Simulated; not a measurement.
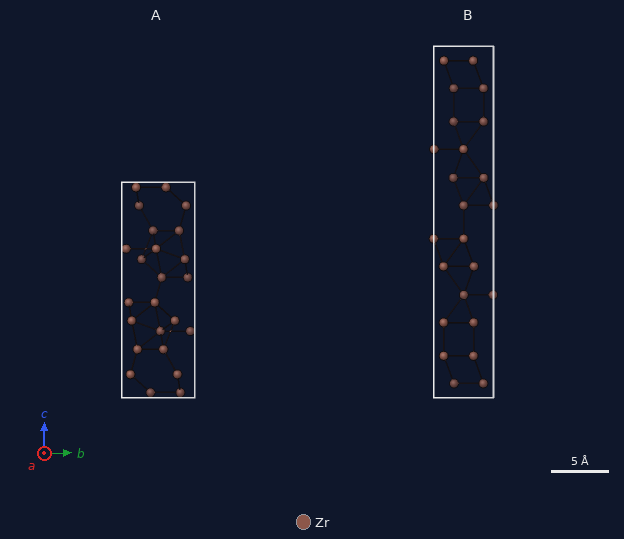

Two geometries of solid Zr (built on the alpha-boron_166 type) (coarse preliminary run), drawn at one scale. One is the start of a relaxation, the other its converged end. Style: ball-and-stick. Shown: the conventional cell (3 times the calculation's cell), along the a axis. Lengths and directions refer to the drawn axes.

All numbers below come from DFT PBE, scalar-relativistic, plane waves, PAW. (plane-wave cutoff 420 eV; k-point mesh 3 × 3 × 3; occupations gaussian; smearing width 0.1 eV; no spin polarisation; cell and atoms relaxed; force threshold 0.04 eV/Å; at most 70 steps)

Which of the two is the end point?

Structure B is the relaxed one. Case: alpha-boron type (R-3m, No. 166). After 19 accepted moves (24 points after the start) the energy has fallen by 11.904 eV per cell of the calculation. The largest force component goes from 2.6 to 0.017 eV/Å. The pressure goes from 19.45 to 0.00 GPa. The line search rejected the trial steps at points 7, 13, 14 of the run. At 2 points the geometry stayed and the basis and grid were re-selected for the new cell (energy shift of 0.884 eV per cell of the calculation at most each time). The largest moves relative to the cell, 0.60 Å, are those of Zr atoms. The drawn cell changes as follows: a = b 7.407 → 6.064 Å (−18.1 %), c 18.949 → 30.880 Å (+63.0 %); the volume changes by +9.2 %. Near-neighbour distances that change, for instance: Zr–Zr 2.711 → 4.940 Å, Zr–Zr 4.766 → 3.022 Å, Zr–Zr 4.375 → 3.088 Å, Zr–Zr 2.517 → 2.927 Å. New bonds form: Zr–Zr (4.37 → 3.09 Å), Zr–Zr (4.77 → 3.02 Å). Bonds break: Zr–Zr (2.71 → 4.94 Å). Bond angles that change, for instance: Zr–Zr–Zr 108.9° → 60.2°, Zr–Zr–Zr 60.1° → 108.5°, Zr–Zr–Zr 107.0° → 61.9°. The space group stays R-3m (No. 166).

Run time: the PBE cell relaxation behind this (12 atoms in its input) took 5.3 min (wall time) on one thread (processor not recorded). The program was a development build.
